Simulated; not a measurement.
## Geometry relaxation of B₃₂P₃₂F (part 1 of 3)

- system: B₃₂P₃₂F (defect cell, 65 atoms in the cell)
- method: DFT, PBEsol, PAW, plane waves

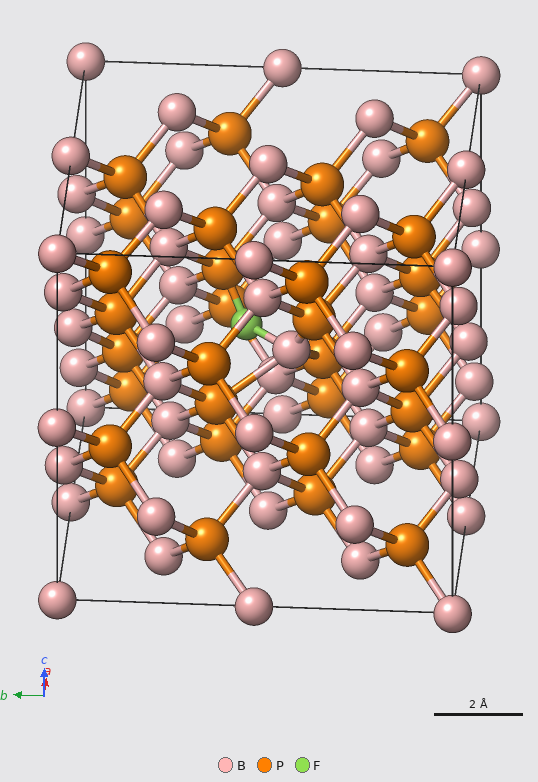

Figure 1. The starting structure (ball-and-stick view of the cell of the calculation, seen at an oblique angle).

### The input
```yaml
crystal:
  lattice:
    - [9.040378, 0.000000, 0.000000]
    - [0.000000, 9.040378, 0.000000]
    - [0.000000, 0.000000, 9.040378]
  atoms:
    - { symbol: B, position: [0.995931, 0.999487, 0.999949] }
    - { symbol: B, position: [0.997839, 0.000745, 0.496824] }
    - { symbol: B, position: [0.997132, 0.502217, 0.000431] }
    - { symbol: B, position: [0.997550, 0.501462, 0.501074] }
    - { symbol: B, position: [0.499437, 0.001723, 0.003011] }
    - { symbol: B, position: [0.502377, 0.995766, 0.505517] }
    - { symbol: B, position: [0.498647, 0.502413, 0.999447] }
    - { symbol: B, position: [0.440932, 0.439438, 0.498396], spin: 0.167 }
    - { symbol: B, position: [0.251999, 0.251500, 0.002416] }
    - { symbol: B, position: [0.249053, 0.250606, 0.502372] }
    - { symbol: B, position: [0.245530, 0.748547, 0.998126] }
    - { symbol: B, position: [0.251633, 0.752040, 0.499632] }
    - { symbol: B, position: [0.751271, 0.251431, 0.000701] }
    - { symbol: B, position: [0.748723, 0.251209, 0.499782] }
    - { symbol: B, position: [0.749206, 0.751124, 0.000327] }
    - { symbol: B, position: [0.749222, 0.748140, 0.500863] }
    - { symbol: B, position: [0.251404, 0.001131, 0.247271] }
    - { symbol: B, position: [0.249486, 0.002980, 0.748100] }
    - { symbol: B, position: [0.246809, 0.499947, 0.253147] }
    - { symbol: B, position: [0.254030, 0.499155, 0.749100] }
    - { symbol: B, position: [0.748040, 0.999035, 0.253472] }
    - { symbol: B, position: [0.749162, 0.004978, 0.753853] }
    - { symbol: B, position: [0.749053, 0.501283, 0.251713] }
    - { symbol: B, position: [0.747402, 0.498742, 0.749463] }
    - { symbol: B, position: [0.995891, 0.247290, 0.248011] }
    - { symbol: B, position: [0.993623, 0.251707, 0.750817] }
    - { symbol: B, position: [0.001790, 0.750114, 0.247718] }
    - { symbol: B, position: [0.003458, 0.750585, 0.749009] }
    - { symbol: B, position: [0.500470, 0.248742, 0.247416] }
    - { symbol: B, position: [0.498155, 0.248729, 0.750995] }
    - { symbol: B, position: [0.499282, 0.749705, 0.248954] }
    - { symbol: B, position: [0.500670, 0.754154, 0.748791] }
    - { symbol: P, position: [0.124496, 0.123292, 0.122841] }
    - { symbol: P, position: [0.126213, 0.123988, 0.624405] }
    - { symbol: P, position: [0.122024, 0.629820, 0.120116] }
    - { symbol: P, position: [0.122810, 0.625115, 0.627087] }
    - { symbol: P, position: [0.623551, 0.125637, 0.125419] }
    - { symbol: P, position: [0.623390, 0.125352, 0.624417] }
    - { symbol: P, position: [0.625342, 0.628831, 0.127785] }
    - { symbol: P, position: [0.625023, 0.624579, 0.624706], spin: 0.167 }
    - { symbol: P, position: [0.374604, 0.374210, 0.122147] }
    - { symbol: P, position: [0.381817, 0.377725, 0.623405], spin: 0.167 }
    - { symbol: P, position: [0.377002, 0.876154, 0.124595] }
    - { symbol: P, position: [0.376365, 0.877199, 0.622225] }
    - { symbol: P, position: [0.875702, 0.376207, 0.124522] }
    - { symbol: P, position: [0.879203, 0.374449, 0.627628] }
    - { symbol: P, position: [0.872863, 0.876919, 0.125316] }
    - { symbol: P, position: [0.873050, 0.875258, 0.622258] }
    - { symbol: P, position: [0.370027, 0.128327, 0.374261] }
    - { symbol: P, position: [0.376532, 0.124610, 0.873095] }
    - { symbol: P, position: [0.372409, 0.623942, 0.375208], spin: 0.167 }
    - { symbol: P, position: [0.375131, 0.627025, 0.877362] }
    - { symbol: P, position: [0.874269, 0.124823, 0.376350] }
    - { symbol: P, position: [0.875266, 0.126378, 0.872280] }
    - { symbol: P, position: [0.876060, 0.625310, 0.376695] }
    - { symbol: P, position: [0.877422, 0.626429, 0.872623] }
    - { symbol: P, position: [0.128879, 0.373621, 0.372250] }
    - { symbol: P, position: [0.124558, 0.377548, 0.872017] }
    - { symbol: P, position: [0.126789, 0.875364, 0.376601] }
    - { symbol: P, position: [0.124604, 0.875212, 0.880626] }
    - { symbol: P, position: [0.625965, 0.373184, 0.377125], spin: 0.167 }
    - { symbol: P, position: [0.623512, 0.374436, 0.876772] }
    - { symbol: P, position: [0.626681, 0.877117, 0.374624] }
    - { symbol: P, position: [0.624174, 0.872767, 0.877842] }
    - { symbol: F, position: [0.560197, 0.561765, 0.501139], spin: 0.167 }
  symmetry: { detect: false }
kpoints:
  mp_grid: { grid: [1, 1, 1], shift: [0.25, 0.25, 0.25] }
hamiltonian:
  xc: pbesol
magnetization:
  spin_polarized: true
scf:
  occupations: { method: fermi_dirac, width: 0.01 }
relax:
  f_tol: 0.03
  max_steps: 80
  escape_saddle: false
  adjacent_minimum: "off"
output:
  forces: true
  eigenvalues: true
  populations: true
```

Hardware: 8 threads of Intel Xeon @ 2.50GHz, 14 GiB of memory available, shared host.

Run as:
```bash
dft run in.yaml --threads 8 --pin off --max-ram 13300MiB --runs-dir r --events-out ev --progress --plain
```

### Log
```
Pseudopotentials: kind: paw
Functional definition: PBEsol
  exchange = pbesol_x
  correlation = pbesol_c
Crystal: 65 atoms, lattice volume = 738.856 Å³
Basis set: ecut = 420 eV, 14411 PW (Γ), exchange–correlation on 128×128×128 points (8 copies of the dense FFT grid, shifted against one another)
Bands: 198, of which v1, the nominal top of the filled ones, is band 132 counted from 1 (131 counted from 0)
Symmetry: 1 space group operations
k-points: 1
Non-local potential: B, projectors of the file, l = 0: 2, l = 1: 2, l = 2: 1
Non-local potential: P, projectors of the file, l = 0: 2, l = 1: 2, l = 2: 2
Non-local potential: F, projectors of the file, l = 0: 2, l = 1: 2, l = 2: 1
PAW form: soft (Blöchl's): semilocal exchange-correlation on the pseudo side does not see the compensation charge
PAW frozen core: B, regenerated for the run's functional, and the local potential with it (the file was generated under x = pbe(κ = 0.804, μ = 0.2195149727645171), c = pbe(β = 0.06672455060314922))
PAW frozen core: P, regenerated for the run's functional, and the local potential with it (the file was generated under x = pbe(κ = 0.804, μ = 0.2195149727645171), c = pbe(β = 0.06672455060314922))
PAW frozen core: F, regenerated for the run's functional, and the local potential with it (the file was generated under x = pbe(κ = 0.804, μ = 0.2195149727645171), c = pbe(β = 0.06672455060314922))
PAW one-centre angular grid: B, 110 points (default); XC on 64 Gauss nodes
PAW one-centre angular grid: P, 110 points (default); XC on 64 Gauss nodes
PAW one-centre angular grid: F, 110 points (default); XC on 64 Gauss nodes
Initial density: superposition of atomic densities (chi_scale 0.1, normalization cell, long waves 10 % of neutral atoms (reshape's long-wave potential 1.10 eV rms, cloud 1.41 Å wide))
Starting moments: Σ|m| = 1.002 μB on 6 of 65 sites
Initial wavefunctions: pseudopotential atomic-orbital guess
Functional: x = pbesol(κ = 0.804, μ = 0.12345679012345678), c = pbesol(β = 0.046)
SCF iter   1: F=—  HF=-29434.982139 eV  |F-HF|=—  |Δ(HF+E_count)|=         —  Δρ=8.45e-2 (↑8.45e-2 ↓8.22e-2)  dr2=3.78e2  dr2_m=3.39e-2  M=0.324 μB ∫|m|=0.501 μB  β_m=0.30  ethr=3.10e-3  ⟨swp⟩=7.0  Hψ=1838  notcnv=0  defer=105
preconditioner: auto → Kerker (q_TF=auto, 2.297 Å⁻¹)  [metal: Δε(μ)=0.013 eV  Ē_g=10.980 eV  σ=0.010 eV  W_gap=0.32  n_scr=146 (ndim 8)  ℏωp=22.2 eV  f_vac=0.000  D(μ)=44.96/eV (n_scr^D=460)]
spin=Collinear: Kerker preconditioning applied to the charge; magnetization (m = ρ↑ − ρ↓) channel mixes plain (no charge-response kernel on spin).
SCF iter   2: F=—  HF=-29399.109707 eV  |F-HF|=—  |Δ(HF+E_count)|=    3.59e1  Δρ=3.66e-2 (↑3.64e-2 ↓3.66e-2)  dr2=6.53e1  dr2_m=3.38e-2  M=0.542 μB ∫|m|=0.568 μB  β_m=0.30  ethr=3.10e-3  ⟨swp⟩=5.0  Hψ=1251  notcnv=0  defer=121
preconditioner: auto → Resta (q_TF=auto, 2.297 Å⁻¹)  ε∞=5.1  [insulator: Δε(μ)=0.024 eV  Ē_g=10.964 eV  σ=0.010 eV  W_gap=0.54  n_scr=146 (ndim 8)  ℏωp=22.1 eV  f_vac=0.000  D(μ)=35.34/eV (n_scr^D=304)  ε∞_Penn≈5.1]
spin=Collinear: Resta preconditioning applied to the charge; magnetization (m = ρ↑ − ρ↓) channel mixes plain (no charge-response kernel on spin).
SCF iter   3: F=—  HF=-29387.208968 eV  |F-HF|=—  |Δ(HF+E_count)|=    1.19e1  Δρ=2.18e-2 (↑2.18e-2 ↓2.18e-2)  dr2=2.60e1  dr2_m=1.80e-2  M=0.777 μB ∫|m|=0.804 μB  β_m=0.30  ethr=3.10e-3  ⟨swp⟩=4.0  Hψ=742  notcnv=0  defer=120
SCF iter   4: F=—  HF=-29380.269158 eV  |F-HF|=—  |Δ(HF+E_count)|=    6.94e0  Δρ=7.52e-3 (↑7.52e-3 ↓7.26e-3)  dr2=2.33e0  dr2_m=1.44e-2  M=0.932 μB ∫|m|=0.949 μB  β_m=0.30  ethr=3.10e-3  ⟨swp⟩=5.0  Hψ=765  notcnv=0  defer=120
SCF iter   5: F=—  HF=-29379.652994 eV  |F-HF|=—  |Δ(HF+E_count)|=   6.16e-1  Δρ=3.65e-3 (↑3.24e-3 ↓3.65e-3)  dr2=1.71e-1  dr2_m=1.10e-2  M=0.986 μB ∫|m|=1.009 μB  β_m=0.30  ethr=8.85e-4  ⟨swp⟩=4.0  Hψ=570  notcnv=0  defer=120
SCF iter   6: F=—  HF=-29379.647015 eV  |F-HF|=—  |Δ(HF+E_count)|=   5.98e-3  Δρ=2.33e-3 (↑2.10e-3 ↓2.33e-3)  dr2=6.73e-2  dr2_m=6.73e-3  M=0.996 μB ∫|m|=1.029 μB  β_m=0.30  ethr=6.51e-5  ⟨swp⟩=4.0  Hψ=656  notcnv=0  defer=120
SCF iter   7: F=—  HF=-29379.644404 eV  |F-HF|=—  |Δ(HF+E_count)|=   2.61e-3  Δρ=1.03e-3 (↑1.03e-3 ↓8.41e-4)  dr2=6.98e-3  dr2_m=3.79e-3  M=0.999 μB ∫|m|=1.040 μB  β_m=0.30  ethr=2.56e-5  ⟨swp⟩=3.5  Hψ=568  notcnv=0  defer=120
Mixer restart at iter 7: flushing history
spin-set hold released at iteration 7 (site moments contracting): the magnetisation degrees of freedom join the quasi-Newton model from the next iteration; the mixer history was flushed
SCF iter   8: F=—  HF=-29379.647386 eV  |F-HF|=—  |Δ(HF+E_count)|=   2.98e-3  Δρ=6.99e-4 (↑6.99e-4 ↓6.27e-4)  dr2=2.50e-3  dr2_m=2.25e-3  M=0.999 μB ∫|m|=1.049 μB  β_m=0.58  ethr=2.66e-6  ⟨swp⟩=2.0  Hψ=612  notcnv=0  defer=120
SCF iter   9: F=—  HF=-29379.652033 eV  |F-HF|=—  |Δ(HF+E_count)|=   4.65e-3  Δρ=2.12e-4 (↑2.12e-4 ↓1.87e-4)  dr2=2.52e-4  dr2_m=2.03e-4  M=1.000 μB ∫|m|=1.073 μB  β_m=0.67  ethr=9.49e-7  ⟨swp⟩=3.0  Hψ=559  notcnv=0  defer=120
SCF iter  10: F=—  HF=-29379.652550 eV  |F-HF|=—  |Δ(HF+E_count)|=   5.17e-4  Δρ=3.02e-5 (↑2.52e-5 ↓3.02e-5)  dr2=8.09e-6  dr2_m=3.24e-6  M=1.000 μB ∫|m|=1.084 μB  β_m=0.73  ethr=9.58e-8  ⟨swp⟩=2.5  Hψ=691  notcnv=0  defer=120
SCF iter  11: F=—  HF=-29379.652558 eV  |F-HF|=—  |Δ(HF+E_count)|=   7.29e-6  Δρ=9.91e-6 (↑9.41e-6 ↓9.91e-6)  dr2=7.35e-7  dr2_m=4.72e-7  M=1.000 μB ∫|m|=1.085 μB  β_m=0.87  ethr=3.08e-9  ⟨swp⟩=18.0  Hψ=2936  notcnv=0
SCF iter  12: F=-29379.652559 eV  HF=-29379.652559 eV  |F-HF|=9.19e-8  |Δ(HF+E_count)|=   1.13e-6  Δρ=2.20e-6 (↑1.57e-6 ↓2.20e-6)  dr2=1.35e-7  dr2_m=1.51e-8  M=1.000 μB ∫|m|=1.085 μB  ethr=2.80e-10  ⟨swp⟩=3.5  Hψ=1017  notcnv=0
SCF 1 converged in 12 iterations: F = -29379.652559 eV  dr2 = 1.35e-7
  greatest PAW one-centre occupation: 0.958 electrons in one spin orbital (limit 2), on the F atom at site 64 (counted from 0), in its partial waves of l = 0
relax step   1: F+E_penalty+E_count = -29379.65255872 eV  Δ(F+E_penalty+E_count) = +0.000e0 eV  max|allowed force component| = 2.562e1 eV/Å  Δτ_max = 0.0000 Å  (12 SCF iters, dr2 threshold 2.25e-5 eV, accepted)
Initial density: handed on by an earlier stage of this run
Starting moments: Σ|m| = 1.002 μB on 6 of 65 sites; this step starts from the density that it was given
Initial wavefunctions: those handed on with the density
iter 1 solved again at ethr=5.02e-4 eV; its pass at ethr=3.10e-3 eV (dr2=1.32e0 eV) is discarded
SCF iter   1: F=—  HF=-29386.975627 eV  |F-HF|=—  |Δ(HF+E_count)|=         —  Δρ=7.00e-3 (↑7.00e-3 ↓6.64e-3)  dr2=1.34e0  dr2_m=4.66e-3  M=1.000 μB ∫|m|=1.079 μB  β_m=0.30  ethr=5.02e-4  ⟨swp⟩=1.0  Hψ=1548  notcnv=0  defer=113
preconditioner: auto → Resta (q_TF=auto, 2.297 Å⁻¹)  ε∞=5.1  [insulator: Δε(μ)=0.198 eV  Ē_g=10.880 eV  σ=0.010 eV  W_gap=1.00  n_scr=146 (ndim 8)  ℏωp=22.1 eV  f_vac=0.000  D(μ)=0.01/eV (n_scr^D=0)  ε∞_Penn≈5.1]
spin=Collinear: Resta preconditioning applied to the charge; magnetization (m = ρ↑ − ρ↓) channel mixes plain (no charge-response kernel on spin).
SCF iter   2: F=—  HF=-29386.716459 eV  |F-HF|=—  |Δ(HF+E_count)|=   2.59e-1  Δρ=4.74e-3 (↑4.74e-3 ↓4.54e-3)  dr2=5.71e-1  dr2_m=2.49e-3  M=1.000 μB ∫|m|=1.079 μB  β_m=0.59  ethr=5.02e-4  ⟨swp⟩=2.0  Hψ=550  notcnv=0  defer=113
SCF iter   3: F=—  HF=-29386.523227 eV  |F-HF|=—  |Δ(HF+E_count)|=   1.93e-1  Δρ=6.99e-4 (↑6.94e-4 ↓6.99e-4)  dr2=7.15e-3  dr2_m=1.69e-4  M=1.000 μB ∫|m|=1.082 μB  β_m=0.69  ethr=2.17e-4  ⟨swp⟩=3.0  Hψ=563  notcnv=0  defer=114
SCF iter   4: F=—  HF=-29386.522921 eV  |F-HF|=—  |Δ(HF+E_count)|=   3.06e-4  Δρ=2.10e-4 (↑2.08e-4 ↓2.10e-4)  dr2=9.58e-4  dr2_m=1.72e-5  M=1.000 μB ∫|m|=1.083 μB  β_m=0.69  ethr=2.72e-6  ⟨swp⟩=2.0  Hψ=672  notcnv=0  defer=120
iter 5 did not close the SCF: its close was put off for a magnetic moment that had not settled (scf_convergence_deferred on its scf_iter line)
relax step   2: F+E_penalty+E_count = -29386.52284689 eV  Δ(F+E_penalty+E_count) = -6.870e0 eV  max|allowed force component| = 1.199e1 eV/Å  Δτ_max = 0.1948 Å  (6 SCF iters, dr2 threshold 1.00e-4 eV, accepted)
preconditioner: auto → Resta (q_TF=auto, 2.297 Å⁻¹)  ε∞=5.1  [insulator: Δε(μ)=0.188 eV  Ē_g=10.868 eV  σ=0.010 eV  W_gap=1.00  n_scr=146 (ndim 8)  ℏωp=22.1 eV  f_vac=0.000  D(μ)=0.02/eV (n_scr^D=0)  ε∞_Penn≈5.1]
spin=Collinear: Resta preconditioning applied to the charge; magnetization (m = ρ↑ − ρ↓) channel mixes plain (no charge-response kernel on spin).
relax step   3: F+E_penalty+E_count = -29389.56468303 eV  Δ(F+E_penalty+E_count) = -3.042e0 eV  max|allowed force component| = 4.014e0 eV/Å  Δτ_max = 0.1997 Å  (6 SCF iters, dr2 threshold 1.00e-4 eV, accepted)
preconditioner: auto → Resta (q_TF=auto, 2.297 Å⁻¹)  ε∞=5.1  [insulator: Δε(μ)=0.221 eV  Ē_g=10.854 eV  σ=0.010 eV  W_gap=1.00  n_scr=146 (ndim 8)  ℏωp=22.1 eV  f_vac=0.000  D(μ)=0.00/eV (n_scr^D=0)  ε∞_Penn≈5.1]
spin=Collinear: Resta preconditioning applied to the charge; magnetization (m = ρ↑ − ρ↓) channel mixes plain (no charge-response kernel on spin).
relax step   4: F+E_penalty+E_count = -29390.33417792 eV  Δ(F+E_penalty+E_count) = -7.695e-1 eV  max|allowed force component| = 1.418e0 eV/Å  Δτ_max = 0.1854 Å  (6 SCF iters, dr2 threshold 1.00e-4 eV, accepted)
preconditioner: auto → Resta (q_TF=auto, 2.297 Å⁻¹)  ε∞=5.1  [insulator: Δε(μ)=0.331 eV  Ē_g=10.850 eV  σ=0.010 eV  W_gap=1.00  n_scr=146 (ndim 8)  ℏωp=22.1 eV  f_vac=0.000  D(μ)=0.00/eV (n_scr^D=0)  ε∞_Penn≈5.1]
spin=Collinear: Resta preconditioning applied to the charge; magnetization (m = ρ↑ − ρ↓) channel mixes plain (no charge-response kernel on spin).
```

The PBEsol relaxation behind this (65 atoms in its input) took 97 s of wall time on 8 threads of Intel Xeon Platinum 8259CL. The machine was shared with other jobs. The program was a development build.
